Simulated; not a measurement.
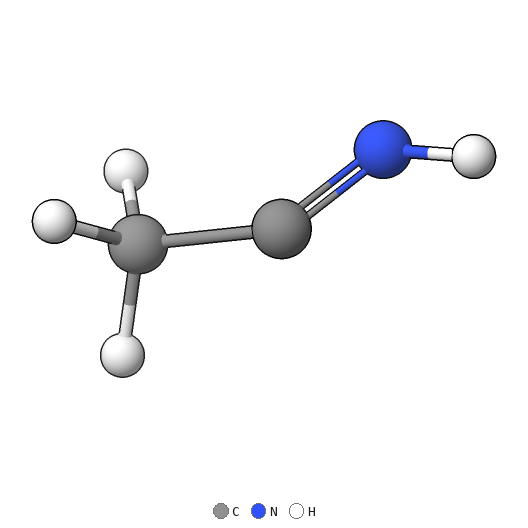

Ball-and-stick drawing of a structure.

State: neutral, doublet. Computed geometry: PBE0-D4/def2-TZVP optimisation. No frequency run is at hand to confirm it as a minimum.

Which formula does it have?

Answer. C₂H₄N, 7 atoms: 2 carbon, 4 hydrogen and 1 nitrogen.

What is the point group of this geometry?

Answer. Cs.

More results for the same structure follow; atom numbers are the same in all pictures, views and colours differ.

Geometry

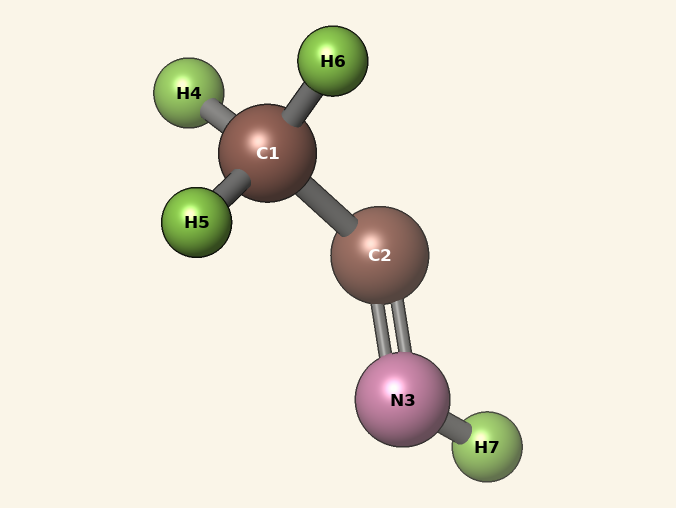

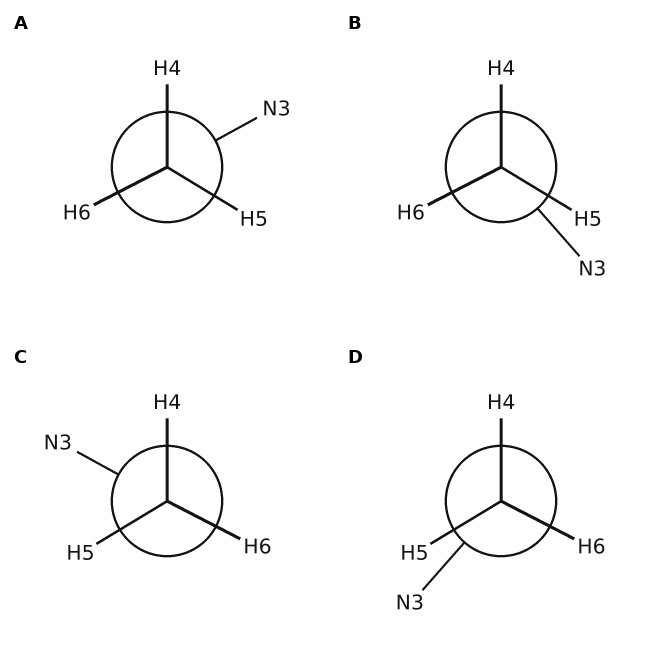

Distant atoms are faded towards the background colour. Bonds that would overlap in a projection are set slightly apart. No frequency run is at hand to confirm it as a minimum.

Which Newman projection shows the view along C1–C2, with C1 in front?

Answer. D. The torsion angle H4–C1–C2–N3 is −121°, anticlinal.

Electronic properties

No frequency run is at hand to confirm it as a minimum. Method: UHF-CCSD(T), frozen core/def2-TZVPP.

Give the T1 diagnostic at this level.

Answer. 0.027.

Estimate the ⟨S²⟩ of the determinant.

Answer. 0.803.

Dipole moment

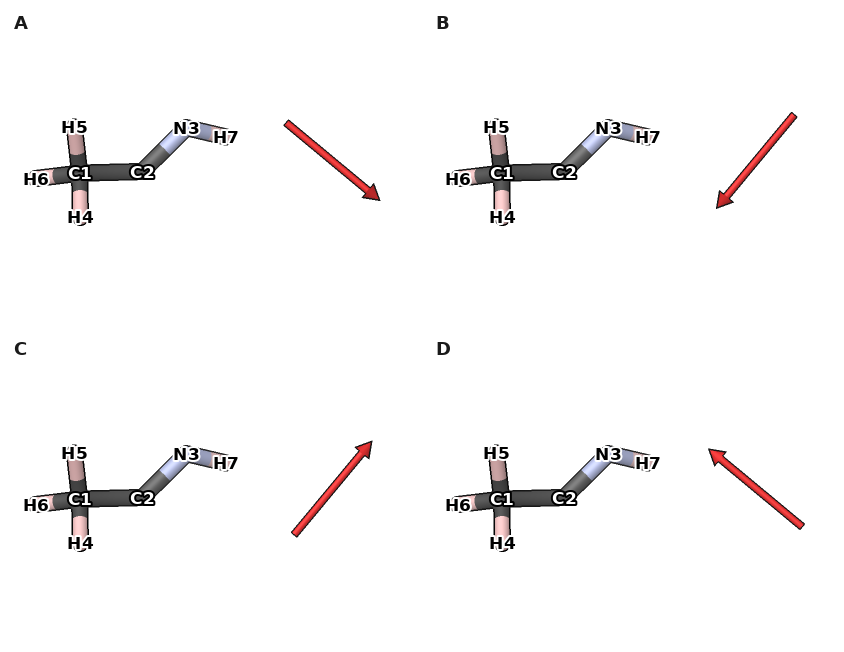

The same molecule four times, each with an arrow. No frequency run is at hand to confirm it as a minimum. Method: UKS PBE0-D4/def2-TZVP.

Which arrow points along the dipole moment, from the negative to the positive end?

Answer. B. The dipole moment is 0.95 D; it points from the side of H7 to the side of H4, H6 (the outermost atoms at the two ends).

Charges

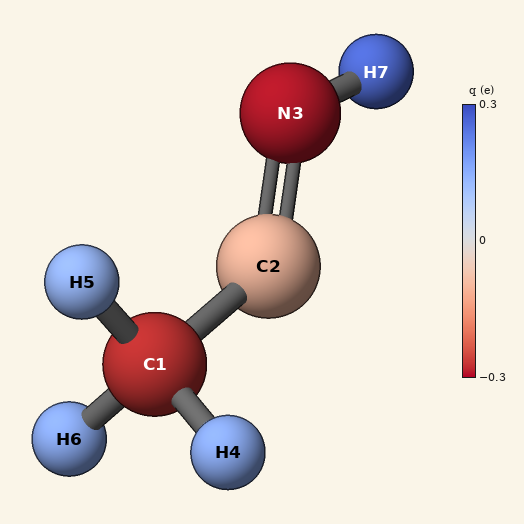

Atoms are coloured by their Mulliken charges. No frequency run is at hand to confirm it as a minimum. Method: UKS PBE0-D4/def2-TZVP.

Which atom carries the highest charge (most positive or least negative)?

Answer. H7 (0.25 e).

And the lowest?

Answer. N3 (−0.29 e).

List the Mulliken charges.

```
atom  value (e)
  C1      −0.27
  C2      −0.09
  N3      −0.29
  H4       0.14
  H5       0.12
  H6       0.14
  H7       0.25
```

Mulliken values depend strongly on the basis set and can even reverse the polarity of a bond.

Wall-clock times with 7 atoms in the input: PBE0-D4/def2-TZVP relaxation, 7 s; CCSD(T)/def2-TZVPP, 20 s. They ran on 2 threads of Intel Xeon 6975P-C. Launch command: `dft run in.yaml --threads 2 --pin off --events-out ev --progress --plain --max-ram 4352MiB`. Each time covers all that its run computed. The hosts were shared, so the times are rough. The program was a development build.
